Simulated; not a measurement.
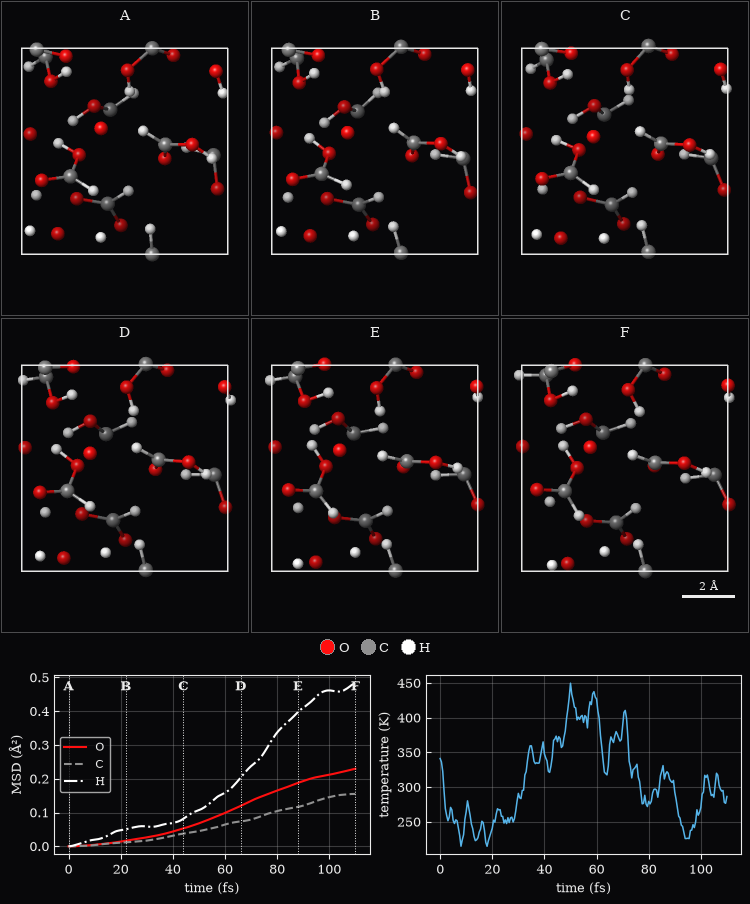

A Born-Oppenheimer molecular dynamics run of a periodic cell with 8 HCOOH at 1.213 g/cm³, 110 fs long. Frames (A at 0 fs, B at 22 fs, C at 44 fs, D at 66 fs, E at 88 fs, F at 110 fs) and the history of the run. The picture is a ball-and-stick view of the simulation cell, seen along the c axis.

All numbers below come from an electronic-structure code, DFT PBE-D3(BJ), scalar-relativistic, plane waves, PAW. Set-up: plane-wave cutoff 420 eV; k-point mesh 1 × 1 × 1; Fermi-Dirac smearing 0.02 eV; low-accuracy preset; Langevin thermostat (NVT); set temperature 350 K; time step 0.5 fs; friction 0.02 per fs.

Input
```yaml
accuracy: low
crystal:
  lattice:
    - [7.958114, 0.0, 0.0]
    - [0.0, 7.958114, 0.0]
    - [0.0, 0.0, 7.958114]
  atoms:
    - { symbol: O, position: [0.51412137, 0.89327278, 0.59829485] }
    - { symbol: C, position: [0.63426305, 1.00035661, 0.5416034] }
    - { symbol: O, position: [0.737104, 0.9659142, 0.43326703] }
    - { symbol: H, position: [0.52465449, 0.79081906, 0.52893645] }
    - { symbol: H, position: [0.62450178, 1.1228369, 0.60907514] }
    - { symbol: O, position: [0.48213369, 0.14021524, 0.00881745] }
    - { symbol: C, position: [0.41791875, 0.24526086, 0.12336979] }
    - { symbol: O, position: [0.26801886, 0.26981256, 0.14310595] }
    - { symbol: H, position: [0.38437423, 0.08207444, -0.04646222] }
    - { symbol: H, position: [0.51815101, 0.30754042, 0.19733786] }
    - { symbol: O, position: [0.95104679, 0.3178074, 0.25955682] }
    - { symbol: C, position: [0.9316118, 0.48084262, 0.27124526] }
    - { symbol: O, position: [1.04210842, 0.58377828, 0.3046164] }
    - { symbol: H, position: [1.07145762, 0.28686209, 0.27542387] }
    - { symbol: H, position: [0.80028473, 0.518211, 0.24842312] }
    - { symbol: O, position: [0.82866809, 0.53261027, 0.81782697] }
    - { symbol: C, position: [0.69774725, 0.53242143, 0.71188737] }
    - { symbol: O, position: [0.695316, 0.46520689, 0.57451744] }
    - { symbol: H, position: [0.92408441, 0.46525489, 0.76878744] }
    - { symbol: H, position: [0.59013346, 0.59881993, 0.76837153] }
    - { symbol: O, position: [-0.05647728, 0.8887317, 0.93062558] }
    - { symbol: C, position: [0.07349443, 0.9938792, 0.93871736] }
    - { symbol: O, position: [0.214858, 0.96203183, 0.88597023] }
    - { symbol: H, position: [-0.02262623, 0.78239349, 0.87677785] }
    - { symbol: H, position: [0.0403901, 1.11375987, 0.99943485] }
    - { symbol: O, position: [0.35229231, 0.71945738, 0.232463] }
    - { symbol: C, position: [0.42996778, 0.70225067, 0.08453562] }
    - { symbol: O, position: [0.38563735, 0.61109663, -0.03006475] }
    - { symbol: H, position: [0.24926081, 0.64786589, 0.23592892] }
    - { symbol: H, position: [0.54387589, 0.78194172, 0.08197391] }
    - { symbol: O, position: [0.2790518, 0.48269339, 0.55977132] }
    - { symbol: C, position: [0.23718446, 0.37846903, 0.68255619] }
    - { symbol: O, position: [0.0972853, 0.35880005, 0.74221905] }
    - { symbol: H, position: [0.17906984, 0.53869418, 0.51158361] }
    - { symbol: H, position: [0.34797929, 0.30826868, 0.72694841] }
    - { symbol: O, position: [0.14215219, 0.84006782, 0.5639533] }
    - { symbol: C, position: [0.11602641, 0.95911805, 0.44767282] }
    - { symbol: O, position: [0.17581169, 1.09990808, 0.45164159] }
    - { symbol: H, position: [0.21738715, 0.88647001, 0.65156782] }
    - { symbol: H, position: [0.03499792, 0.91094815, 0.34619441] }
basis:
  ecutwfc: 420.0
kpoints:
  mp_grid: { grid: [1, 1, 1] }
hamiltonian:
  xc: pbe
  dispersion: d3bj
scf:
  occupations: { method: fermi_dirac, width: 0.02 }
  lower_state_search: "off"
md:
  timestep: 0.5
  n_steps: 220
  ensemble: nvt_langevin
  temperature: 350.0
  initial_velocities: maxwell_boltzmann
  seed: 856883
  friction: 0.02
```

Launched with:
```bash
dft run input.yaml --threads 1 --pin off --max-ram 3072MiB --backend cpu --events-out ev --progress --plain --runs-dir out
```

> Describe the run.

In the second half of the run the atoms are, in the root-mean-square, this far from where they began (common drift taken out): H 0.58 Å, O 0.41 Å, C 0.33 Å. The heavy atoms stay within a fraction of a molecule's size of their starting places; so short a run doesn't tell a liquid from a solid. The mean temperature in the second half is 318 K (standard deviation 54 K). The potential energy in the second half lies on average 34.7 meV per atom above the first frame.

Limits of the set-up: the program's low-accuracy preset was used; the periodic images lie only 8.0 Å apart, so the values are limited by the cell's size.

Cost: the PBE-D3(BJ) dynamics run behind this (40 atoms in its input) took 21 min (wall time) on one thread of Arm Neoverse N1, with a peak memory of 0.49 GiB. The host was shared, so the time is rough. The program was a development build.
